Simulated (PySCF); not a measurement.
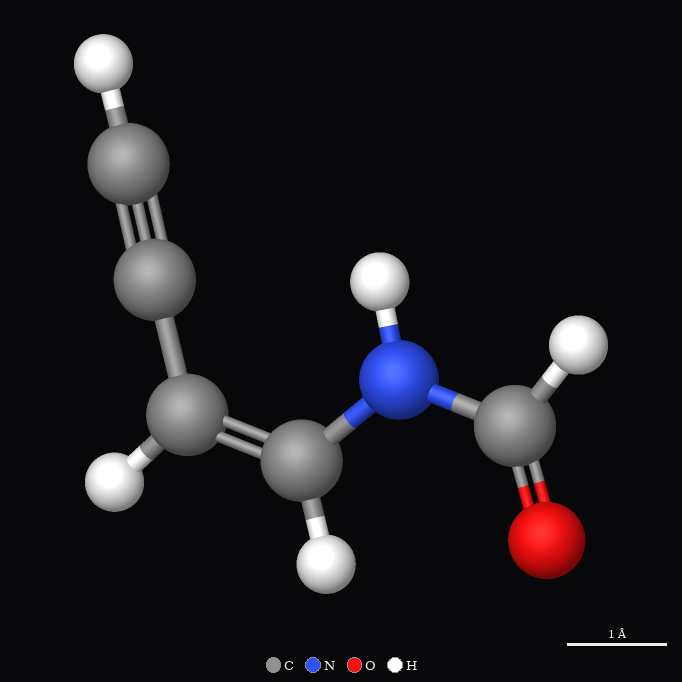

Computed geometry: GFN2-xTB optimisation. No frequency run is at hand to confirm it as a minimum.

> Which formula does it have?

C₅H₅NO, 12 atoms: 5 carbon, 5 hydrogen, 1 nitrogen and 1 oxygen.

> Give the symmetry (Schoenflies symbol).

Cs.

> Name some functional groups or characteristic bonds that it holds.

Among them: amide, alkene, alkyne.

> Describe its rings.

It has no ring.

> Give a SMILES string for it.

C#C/C=C\NC=O

The parts below concern this one geometry. Atoms keep their numbers from picture to picture.

**Shape**

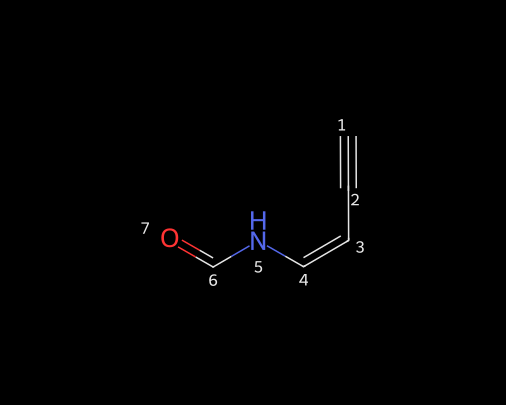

A structural formula, with wedges where it has stereocentres; small numbers name the atoms. The configuration is that of a computed structure (GFN2-xTB).

> Give the R/S and E/Z labels.

C3=C4: Z.

**Excitation**

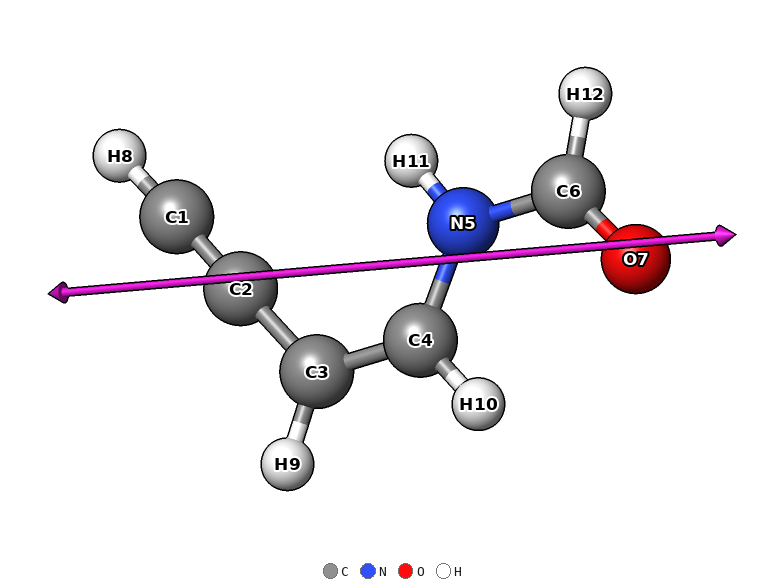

The double arrow shows the direction of the transition dipole to excited singlet state 1 (its length means nothing). No frequency run is at hand to confirm it as a minimum. Properties computed with TDDFT PBE0/def2-SVPD, vertical, gas phase, core orbitals frozen in the response (PySCF 2.14.0).

> How is the transition polarised?

In the molecular plane, close to the long direction C1···O7.

> Where does the transition lie, and how strong is it?

4.99 eV (249 nm), oscillator strength 0.53, mainly HOMO → LUMO (weight 0.95); transition dipole 5.28 D.

**NMR shielding**

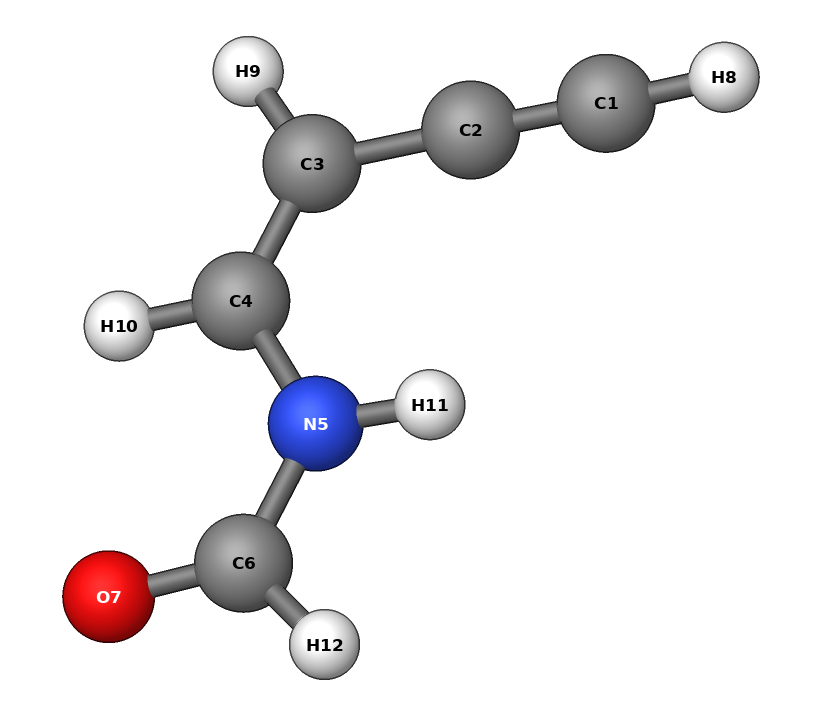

No frequency run is at hand to confirm it as a minimum. Properties computed with GIAO PBE0/pcSseg-1 NMR shielding, non-relativistic, gas phase (PySCF 2.14.0). Principal shieldings σ11 ≤ σ22 ≤ σ33, span Ω = σ33 − σ11, skew κ = 3(σiso − σ22)/Ω.

Give the shielding tensors of the O atoms.

```tsv
atom	σ11	σ22	σ33	σiso	Ω	κ
O7	−449.1	−241.8	352.0	−112.9	801.1	0.48
```

Shieldings and span in ppm.

**Polarisability**

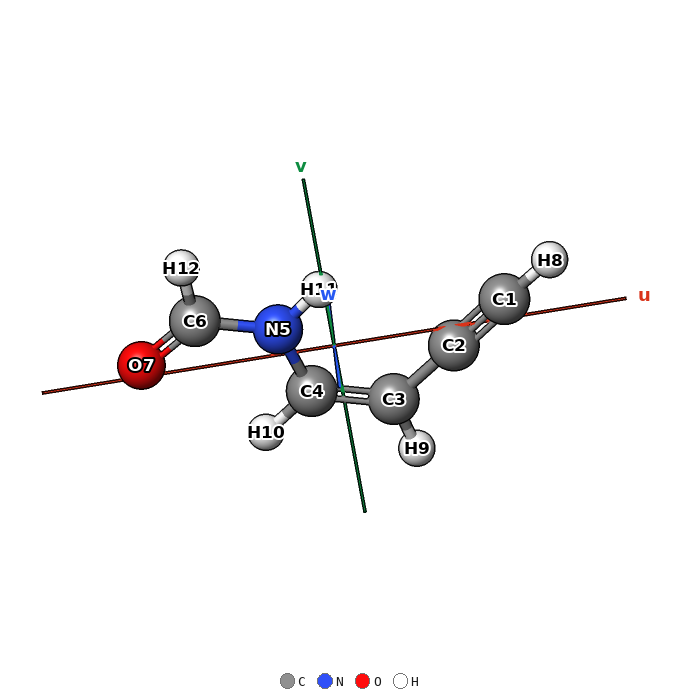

The lines u, v and w are the principal axes of the static dipole polarisability. No frequency run is at hand to confirm it as a minimum. Computed with PBE0/def2-SVPD (PySCF 2.14.0).

> Along which axis is the molecule most polarisable, and along which least?

Most along u (in the molecular plane, close to the long direction C1···O7), least along w (normal to the molecular plane).

> Give the three principal values.

u 120.7, v 68.4, w 42.9 bohr³; mean 77.4, anisotropy 68.7 bohr³.

Wall-clock times with 12 atoms in the input: PBE0/pcSseg-1 NMR shielding, 50 s; TDDFT PBE0/def2-SVPD, 65 s. They ran on one thread (processor not recorded). The times give a sense of scale, and aren't a controlled comparison.
